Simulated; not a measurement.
# Geometry relaxation of Cm$_{2}$SeO$_{2}$ (part 1 of 2)

- system: Cm$_{2}$SeO$_{2}$ (5 atoms in the cell)
- method: DFT PBEsol, scalar-relativistic, plane waves, PAW, spin-polarised

The structure was built on a prototype by a generator; it need not be a known phase. It belongs to a series of runs on one base structure; here: volume 18.075 Å³/atom. Figures and captions count atoms from 1; the log counts them from 0 in places.

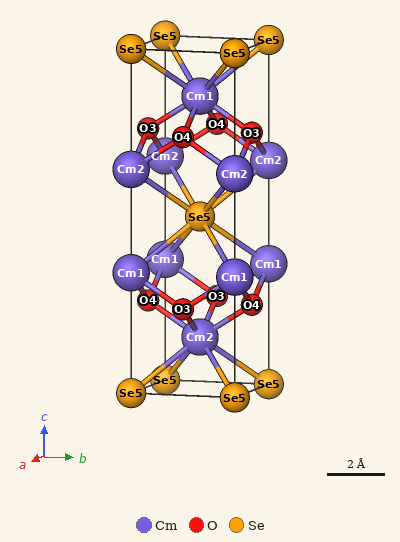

*The input geometry (ball-and-stick view of the cell 2 times as large as that of the calculation, set on its symmetry axes, seen slightly off an axis; atoms are numbered from 1 in the order of the input).*

Near neighbours in the crystal (not all of them lie inside the picture): Cm has 4 O at 2.28 Å and 4 Se at 3.28 Å; O has 4 Cm at 2.28 Å; Se has 8 Cm at 3.28 Å.

Input file
```yaml
crystal:
  lattice:
    - [-1.9219091555, 1.9219091555, 6.1168270747]
    - [1.9219091555, -1.9219091555, 6.1168270747]
    - [1.9219091555, 1.9219091555, -6.1168270747]
  atoms:
    - { symbol: Cm, position: [0.3499102571, 0.3499102571, 0.0], spin: 6.83 }
    - { symbol: Cm, position: [0.6500897429, 0.6500897429, 0.0], spin: 6.83 }
    - { symbol: O, position: [0.75, 0.25, 0.5] }
    - { symbol: O, position: [0.25, 0.75, 0.5] }
    - { symbol: Se, position: [0.0, 0.0, 0.0] }
basis:
  ecutwfc: 420
  ecutrho_ratio: 4
kpoints:
  mp_grid: { grid: [8, 8, 8] }
hamiltonian:
  xc: pbesol
scf:
  occupations: { method: gaussian, width: 0.05 }
output:
  forces: true
  stress: true
  eigenvalues: true
  populations: true
magnetization:
  spin_polarized: true
relax:
  f_tol: 0.01
  max_steps: 40
  cell: { stress_tol: 0.1, fix: [volume] }
```

Hardware: 4 threads of AMD EPYC (Zen 5), 16 GiB of memory available, shared host.

Launch command:
```bash
dft run input.yaml --threads 4 --pin off --max-ram 8192MiB --backend cpu --events-out ev --progress --plain --runs-dir out
```

What the program printed
```
basis.fft_grid_basis auto: the FFT boxes are laid along the combinations [[1, 0, 1], [0, 1, 1], [0, 0, 1]] of the cell's own vectors, 3.844, 3.844 and 6.694 Å long. The dense box has 27×27×45 points. Along the cell's own vectors, as sized, it would have 45×45×45, 2.78 times as many. Of the 16 symmetry operations that the crystal satisfies within crystal.symmetry.tolerance (time reversal apart; of a slab, those that keep its plane) the dense box along the cell's own vectors carries 16, and the one as laid loses 12 of those. basis.fft_grid_basis: typed keeps the cell's own vectors: state it where this run's energies or levels are differenced outside the engine with another run's, or held beside a run that keeps those vectors.
Cm: projections on atomic orbitals take those of the free atom [Xe 4f14 5d10] 5f7 6s2 6p6 6d1 7s2, of charge +0.00 (hamiltonian.pseudopotentials.projection_atoms); the dataset's partial waves leave at most 1.5e-4 of an orbital's norm unspanned inside its sphere
Engine: dft, x86_64-unknown-linux-gnu
Pseudopotentials: kind: paw
Pseudopotential: Cm, paw, valence charge 18, recommended cutoff 420 eV (normal), Cm.paw
Pseudopotential: O, paw, valence charge 6, recommended cutoff 420 eV (normal), O.paw
Pseudopotential: Se, paw, valence charge 16, recommended cutoff 420 eV (normal), Se.paw
Functional definition: PBEsol
  exchange = pbesol_x
  correlation = pbesol_c
Crystal: 5 atoms, lattice volume = 90.376 Å³
Basis set: ecut = 420 eV, 1761 PW (Γ), FFT grids on a1+a3, a2+a3, a3, exchange–correlation on 54×54×90 points (8 copies of the dense FFT grid, shifted against one another)
Bands: 47, of which v1, the nominal top of the filled ones, is band 32 counted from 1 (31 counted from 0)
Symmetry: 16 space group operations
Space group: I4/mmm (ITA 139), of the structure as read, at distance tolerance 4.5e-5 Å
Magnetic group: BNS 139.531 (UNI 1191), of the structure as read, at distance tolerance 4.5e-5 Å
k-points: 59 of 512
Non-local potential: Cm, projectors of the file, l = 0: 3, l = 1: 2, l = 2: 2, l = 3: 3
Non-local potential: O, projectors of the file, l = 0: 2, l = 1: 2, l = 2: 1
Non-local potential: Se, projectors of the file, l = 0: 2, l = 1: 2, l = 2: 3, l = 3: 1
PAW form: soft (Blöchl's): semilocal exchange-correlation on the pseudo side does not see the compensation charge
PAW frozen core: Cm, regenerated for the run's functional, and the local potential with it (the file was generated under x = pbe(κ = 0.804, μ = 0.2195149727645171), c = pbe(β = 0.06672455060314922))
PAW frozen core: O, regenerated for the run's functional, and the local potential with it (the file was generated under x = pbe(κ = 0.804, μ = 0.2195149727645171), c = pbe(β = 0.06672455060314922))
PAW frozen core: Se, regenerated for the run's functional, and the local potential with it (the file was generated under x = pbe(κ = 0.804, μ = 0.2195149727645171), c = pbe(β = 0.06672455060314922))
PAW one-centre angular grid: Cm, 590 points (default); XC on 64 Gauss nodes
PAW one-centre angular grid: O, 110 points (default); XC on 64 Gauss nodes
PAW one-centre angular grid: Se, 590 points (default); XC on 64 Gauss nodes
Initial density: superposition of atomic densities (chi_scale 0.1, normalization cell, long waves kept (reshape's long-wave potential 0.25 eV rms))
Starting moments: Σ|m| = 13.66 μB on 2 of 5 sites
Initial wavefunctions: pseudopotential atomic-orbital guess
Functional: x = pbesol(κ = 0.804, μ = 0.12345679012345678), c = pbesol(β = 0.046)
SCF iter   1: F=—  HF=-38544.547960 eV  |F-HF|=—  |Δ(HF+E_count)|=         —  Δρ=5.07e-2 (↑5.07e-2 ↓4.42e-2)  dr2=9.70e0  dr2_m=8.79e-2  M=14.000 μB ∫|m|=14.002 μB  β_m=0.30  ethr=3.10e-3  ⟨swp⟩=5.7  Hψ=19743  notcnv=0  defer=34
Mixer restart at iter 1: flushing history
preconditioner: auto → Resta (q_TF=auto, 2.576 Å⁻¹)  ε∞=6.4  [insulator: Δε(μ)=0.633 eV  Ē_g=11.876 eV  σ=0.050 eV  W_gap=1.00  n_scr=32 (ndim 8)  ℏωp=27.6 eV  f_vac=0.000  D(μ)=0.00/eV (n_scr^D=0)  ε∞_Penn≈6.4]
spin=Collinear: Resta preconditioning applied to the charge; magnetization (m = ρ↑ − ρ↓) channel mixes plain (no charge-response kernel on spin).
SCF iter   2: F=—  HF=-38543.130847 eV  |F-HF|=—  |Δ(HF+E_count)|=    1.42e0  Δρ=2.43e-2 (↑2.43e-2 ↓1.93e-2)  dr2=2.26e0  dr2_m=3.20e-2  M=14.000 μB ∫|m|=14.001 μB  β_m=0.40  ethr=3.10e-3  ⟨swp⟩=2.1  Hψ=9906  notcnv=0  defer=608
SCF iter   3: F=—  HF=-38542.720610 eV  |F-HF|=—  |Δ(HF+E_count)|=   4.10e-1  Δρ=1.02e-2 (↑1.02e-2 ↓9.22e-3)  dr2=3.79e-1  dr2_m=3.75e-3  M=14.000 μB ∫|m|=14.001 μB  β_m=0.57  ethr=3.10e-3  ⟨swp⟩=2.4  Hψ=9143  notcnv=0  defer=608
SCF iter   4: F=—  HF=-38542.620549 eV  |F-HF|=—  |Δ(HF+E_count)|=   1.00e-1  Δρ=3.26e-3 (↑3.26e-3 ↓2.95e-3)  dr2=2.96e-2  dr2_m=3.62e-4  M=14.000 μB ∫|m|=14.001 μB  β_m=0.70  ethr=5.92e-4  ⟨swp⟩=2.2  Hψ=9300  notcnv=0  defer=602
SCF iter   5: F=—  HF=-38542.627235 eV  |F-HF|=—  |Δ(HF+E_count)|=   6.69e-3  Δρ=1.32e-3 (↑1.32e-3 ↓1.22e-3)  dr2=6.38e-3  dr2_m=6.74e-5  M=14.000 μB ∫|m|=14.003 μB  β_m=0.75  ethr=4.63e-5  ⟨swp⟩=2.2  Hψ=10291  notcnv=0  defer=602
SCF iter   6: F=—  HF=-38542.629193 eV  |F-HF|=—  |Δ(HF+E_count)|=   1.96e-3  Δρ=5.06e-4 (↑3.57e-4 ↓5.06e-4)  dr2=6.36e-4  dr2_m=6.55e-5  M=14.000 μB ∫|m|=14.004 μB  β_m=0.88  ethr=9.97e-6  ⟨swp⟩=2.0  Hψ=10029  notcnv=0  defer=600
SCF iter   7: F=—  HF=-38542.629319 eV  |F-HF|=—  |Δ(HF+E_count)|=   1.26e-4  Δρ=2.66e-4 (↑2.66e-4 ↓9.75e-5)  dr2=8.27e-5  dr2_m=1.31e-5  M=14.000 μB ∫|m|=14.005 μB  β_m=0.84  ethr=9.93e-7  ⟨swp⟩=2.1  Hψ=9555  notcnv=0  defer=590
SCF iter   8: F=—  HF=-38542.629299 eV  |F-HF|=—  |Δ(HF+E_count)|=   2.00e-5  Δρ=5.63e-5 (↑5.63e-5 ↓5.23e-5)  dr2=1.33e-5  dr2_m=2.37e-7  M=14.000 μB ∫|m|=14.005 μB  β_m=0.90  ethr=1.29e-7  ⟨swp⟩=2.0  Hψ=9086  notcnv=0  defer=590
SCF iter   9: F=—  HF=-38542.629299 eV  |F-HF|=—  |Δ(HF+E_count)|=   4.61e-8  Δρ=1.65e-5 (↑1.58e-5 ↓1.65e-5)  dr2=1.98e-6  dr2_m=3.15e-8  M=14.000 μB ∫|m|=14.005 μB  β_m=0.95  ethr=2.07e-8  ⟨swp⟩=2.0  Hψ=8931  notcnv=0  defer=590
SCF iter  10: F=—  HF=-38542.629299 eV  |F-HF|=—  |Δ(HF+E_count)|=   1.04e-7  Δρ=7.62e-6 (↑7.16e-6 ↓7.62e-6)  dr2=1.69e-7  dr2_m=1.15e-8  M=14.000 μB ∫|m|=14.005 μB  β_m=0.97  ethr=3.10e-9  ⟨swp⟩=2.2  Hψ=8182  notcnv=0  defer=590
SCF iter  11: F=-38542.629299 eV  HF=-38542.629299 eV  |F-HF|=8.10e-8  |Δ(HF+E_count)|=   2.30e-9  Δρ=5.82e-6 (↑5.82e-6 ↓5.18e-6)  dr2=8.60e-8  dr2_m=1.95e-10  M=14.000 μB ∫|m|=14.005 μB  ethr=1.56e-10  ⟨swp⟩=8.2  Hψ=23235  notcnv=0
SCF 1 converged in 11 iterations: F = -38542.629299 eV  dr2 = 8.60e-8
  greatest PAW one-centre occupation: 1.000 electrons in one spin orbital (limit 2), on the Se atom at site 4 (counted from 0), in its partial waves of l = 2
relax step   1: F+E_penalty+E_count = -38542.62929859 eV  Δ(F+E_penalty+E_count) = +0.000e0 eV  max|allowed force component| = 6.248e-2 eV/Å  Δτ_max = 0.0000 Å  P = +0.161 GPa  Ω = 90.376 Å³  fix = [volume]  reactions: volume +0.161 GPa  (11 SCF iters, dr2 threshold 1.00e-7 eV, accepted)
Initial density: handed on by an earlier stage of this run
Starting moments: Σ|m| = 13.66 μB on 2 of 5 sites; this step starts from the density that it was given
Initial wavefunctions: those handed on with the density
iter 1 solved again at ethr=1.73e-6 eV; its pass at ethr=3.10e-3 eV (dr2=1.10e-3 eV) is discarded
SCF iter   1: F=—  HF=-38542.627001 eV  |F-HF|=—  |Δ(HF+E_count)|=         —  Δρ=2.35e-3 (↑2.30e-3 ↓2.35e-3)  dr2=1.15e-3  dr2_m=4.26e-3  M=14.000 μB ∫|m|=14.005 μB  β_m=0.65  ethr=1.73e-6  ⟨swp⟩=2.1  Hψ=20585  notcnv=0
preconditioner: auto → Resta (q_TF=auto, 2.576 Å⁻¹)  ε∞=6.2  [insulator: Δε(μ)=1.385 eV  Ē_g=12.098 eV  σ=0.050 eV  W_gap=1.00  n_scr=32 (ndim 8)  ℏωp=27.6 eV  f_vac=0.000  D(μ)=0.00/eV (n_scr^D=0)  ε∞_Penn≈6.2]
spin=Collinear: Resta preconditioning applied to the charge; magnetization (m = ρ↑ − ρ↓) channel mixes plain (no charge-response kernel on spin).
SCF iter   2: F=—  HF=-38542.628791 eV  |F-HF|=—  |Δ(HF+E_count)|=   1.79e-3  Δρ=9.42e-4 (↑8.60e-4 ↓9.42e-4)  dr2=1.19e-4  dr2_m=6.35e-4  M=14.000 μB ∫|m|=14.005 μB  β_m=0.64  ethr=1.73e-6  ⟨swp⟩=2.0  Hψ=9235  notcnv=0
SCF iter   3: F=—  HF=-38542.629132 eV  |F-HF|=—  |Δ(HF+E_count)|=   3.41e-4  Δρ=2.33e-4 (↑2.23e-4 ↓2.33e-4)  dr2=9.90e-5  dr2_m=1.55e-5  M=14.000 μB ∫|m|=14.005 μB  β_m=0.58  ethr=1.86e-7  ⟨swp⟩=2.0  Hψ=9306  notcnv=0
SCF iter   4: F=—  HF=-38542.629119 eV  |F-HF|=—  |Δ(HF+E_count)|=   1.32e-5  Δρ=3.34e-5 (↑2.96e-5 ↓3.34e-5)  dr2=1.49e-6  dr2_m=4.05e-7  M=14.000 μB ∫|m|=14.005 μB  β_m=0.69  ethr=1.55e-7  ⟨swp⟩=2.0  Hψ=7708  notcnv=0
SCF iter   5: F=-38542.629119 eV  HF=-38542.629119 eV  |F-HF|=4.00e-8  |Δ(HF+E_count)|=   1.22e-7  Δρ=1.07e-5 (↑1.07e-5 ↓6.84e-6)  dr2=1.45e-7  dr2_m=2.26e-8  M=14.000 μB ∫|m|=14.005 μB  ethr=3.81e-10  ⟨swp⟩=3.1  Hψ=19700  notcnv=0
SCF 2 converged in 5 iterations: F = -38542.629119 eV  dr2 = 1.45e-7
relax step   2: F+E_penalty+E_count = -38542.62911893 eV  Δ(F+E_penalty+E_count) = +1.797e-4 eV  max|allowed force component| = 8.743e-2 eV/Å  Δτ_max = 0.0065 Å  P = -0.212 GPa  Ω = 90.376 Å³  energy of the carried Pulay correction = +1.738e-14 eV  fix = [volume]  (5 SCF iters, dr2 threshold 2.44e-7 eV, rejected (line search))
iter 1 solved again at ethr=5.65e-7 eV; its pass at ethr=3.10e-3 eV (dr2=3.61e-4 eV) is discarded
SCF iter   1: F=—  HF=-38542.628762 eV  |F-HF|=—  |Δ(HF+E_count)|=         —  Δρ=1.35e-3 (↑1.33e-3 ↓1.35e-3)  dr2=3.78e-4  dr2_m=1.42e-3  M=14.000 μB ∫|m|=14.005 μB  β_m=0.65  ethr=5.65e-7  ⟨swp⟩=2.2  Hψ=20785  notcnv=0
preconditioner: auto → Resta (q_TF=auto, 2.576 Å⁻¹)  ε∞=6.2  [insulator: Δε(μ)=1.401 eV  Ē_g=12.114 eV  σ=0.050 eV  W_gap=1.00  n_scr=32 (ndim 8)  ℏωp=27.6 eV  f_vac=0.000  D(μ)=0.00/eV (n_scr^D=0)  ε∞_Penn≈6.2]
spin=Collinear: Resta preconditioning applied to the charge; magnetization (m = ρ↑ − ρ↓) channel mixes plain (no charge-response kernel on spin).
SCF iter   2: F=—  HF=-38542.629363 eV  |F-HF|=—  |Δ(HF+E_count)|=   6.01e-4  Δρ=5.43e-4 (↑4.97e-4 ↓5.43e-4)  dr2=3.93e-5  dr2_m=2.12e-4  M=14.000 μB ∫|m|=14.005 μB  β_m=0.64  ethr=5.65e-7  ⟨swp⟩=2.0  Hψ=9237  notcnv=0
SCF iter   3: F=—  HF=-38542.629478 eV  |F-HF|=—  |Δ(HF+E_count)|=   1.14e-4  Δρ=1.35e-4 (↑1.28e-4 ↓1.35e-4)  dr2=3.24e-5  dr2_m=5.24e-6  M=14.000 μB ∫|m|=14.005 μB  β_m=0.58  ethr=6.14e-8  ⟨swp⟩=2.0  Hψ=9304  notcnv=0
SCF iter   4: F=—  HF=-38542.629473 eV  |F-HF|=—  |Δ(HF+E_count)|=   4.29e-6  Δρ=1.94e-5 (↑1.65e-5 ↓1.94e-5)  dr2=4.83e-7  dr2_m=1.34e-7  M=14.000 μB ∫|m|=14.005 μB  β_m=0.68  ethr=5.07e-8  ⟨swp⟩=2.0  Hψ=7705  notcnv=0
SCF iter   5: F=—  HF=-38542.629473 eV  |F-HF|=—  |Δ(HF+E_count)|=   3.75e-8  Δρ=5.95e-6 (↑5.95e-6 ↓3.87e-6)  dr2=3.73e-8  dr2_m=8.55e-9  M=14.000 μB ∫|m|=14.005 μB  β_m=0.69  ethr=7.55e-10  ⟨swp⟩=2.0  Hψ=8410  notcnv=0
SCF iter   6: F=—  HF=-38542.629473 eV  |F-HF|=—  |Δ(HF+E_count)|=   7.94e-9  Δρ=1.47e-6 (↑1.10e-6 ↓1.47e-6)  dr2=5.26e-9  dr2_m=4.38e-10  M=14.000 μB ∫|m|=14.005 μB  β_m=0.85  ethr=5.84e-11  ⟨swp⟩=2.2  Hψ=8710  notcnv=0
SCF iter   7: F=—  HF=-38542.629473 eV  |F-HF|=—  |Δ(HF+E_count)|=   2.39e-9  Δρ=2.77e-7 (↑2.71e-7 ↓2.77e-7)  dr2=2.84e-10  dr2_m=1.32e-11  M=14.000 μB ∫|m|=14.005 μB  β_m=0.92  ethr=8.23e-12  ⟨swp⟩=2.2  Hψ=8563  notcnv=0
SCF iter   8: F=-38542.629473 eV  HF=-38542.629473 eV  |F-HF|=8.73e-11  |Δ(HF+E_count)|=  1.38e-10  Δρ=9.23e-8 (↑8.08e-8 ↓9.23e-8)  dr2=5.06e-11  dr2_m=2.07e-13  M=14.000 μB ∫|m|=14.005 μB  ethr=1.00e-12  ⟨swp⟩=2.1  Hψ=17587  notcnv=0
SCF 3 converged in 8 iterations: F = -38542.629473 eV  dr2 = 5.06e-11
relax step   3: F+E_penalty+E_count = -38542.62947348 eV  Δ(F+E_penalty+E_count) = -1.749e-4 eV  max|allowed force component| = 5.601e-4 eV/Å  Δτ_max = 0.0027 Å  P = +0.006 GPa  Ω = 90.376 Å³  energy of the carried Pulay correction = -3.422e-17 eV  fix = [volume]  reactions: volume +0.006 GPa  (8 SCF iters, accepted)
Initial wavefunctions: pseudopotential atomic-orbital guess (no wavefunctions were taken with the density)
iter 1 solved again at ethr=1.02e-8 eV; its pass at ethr=3.10e-3 eV (dr2=6.51e-6 eV) is discarded
SCF iter   1: F=—  HF=-38542.629471 eV  |F-HF|=—  |Δ(HF+E_count)|=         —  Δρ=8.58e-7 (↑8.58e-7 ↓7.82e-7)  dr2=4.16e-10  dr2_m=7.48e-11  M=14.000 μB ∫|m|=14.005 μB  β_m=0.65  ethr=1.02e-8  ⟨swp⟩=3.8  Hψ=37072  notcnv=0
preconditioner: auto → Resta (q_TF=auto, 2.576 Å⁻¹)  ε∞=6.2  [insulator: Δε(μ)=1.397 eV  Ē_g=12.111 eV  σ=0.050 eV  W_gap=1.00  n_scr=32 (ndim 8)  ℏωp=27.6 eV  f_vac=0.000  D(μ)=0.00/eV (n_scr^D=0)  ε∞_Penn≈6.2]
spin=Collinear: Resta preconditioning applied to the charge; magnetization (m = ρ↑ − ρ↓) channel mixes plain (no charge-response kernel on spin).
SCF iter   2: F=—  HF=-38542.629471 eV  |F-HF|=—  |Δ(HF+E_count)|=   1.63e-7  Δρ=4.11e-7 (↑4.11e-7 ↓4.05e-7)  dr2=2.56e-10  dr2_m=1.47e-11  M=14.000 μB ∫|m|=14.005 μB  β_m=0.46  ethr=1.00e-12  ⟨swp⟩=3.0  Hψ=10525  notcnv=0
SCF iter   3: F=—  HF=-38542.629471 eV  |F-HF|=—  |Δ(HF+E_count)|=  7.28e-12  Δρ=2.39e-7 (↑2.39e-7 ↓2.25e-7)  dr2=2.75e-11  dr2_m=7.22e-12  M=14.000 μB ∫|m|=14.005 μB  β_m=0.61  ethr=1.00e-12  ⟨swp⟩=2.0  Hψ=6097  notcnv=0
SCF iter   4: F=-38542.629471 eV  HF=-38542.629471 eV  |F-HF|=1.46e-11  |Δ(HF+E_count)|=  7.28e-11  Δρ=4.16e-8 (↑3.96e-8 ↓4.16e-8)  dr2=4.01e-12  dr2_m=1.71e-13  M=14.000 μB ∫|m|=14.005 μB  ethr=1.00e-12  ⟨swp⟩=2.1  Hψ=15078  notcnv=0
SCF 4 converged in 4 iterations: F = -38542.629471 eV  dr2 = 4.01e-12
relax step   4: F+E_penalty+E_count = -38542.62947118 eV  Δ(F+E_penalty+E_count) = +2.297e-6 eV  max|allowed force component| = 5.461e-4 eV/Å  Δτ_max = 0.0000 Å  P = +0.006 GPa  Ω = 90.376 Å³  fix = [volume]  reactions: volume +0.006 GPa  stress off target by 1.04e-2 GPa on what of the cell is left free  SCF on the basis re-selected at this cell (its energy is not comparable with the rows above)  (4 SCF iters)
```

Time and hardware: the PBEsol fixed-volume relaxation behind this (5 atoms in its input) needed 9.3 s of wall time on 4 threads of AMD EPYC 9R45 (Zen 5). The machine was shared with other jobs. The program was a development build.
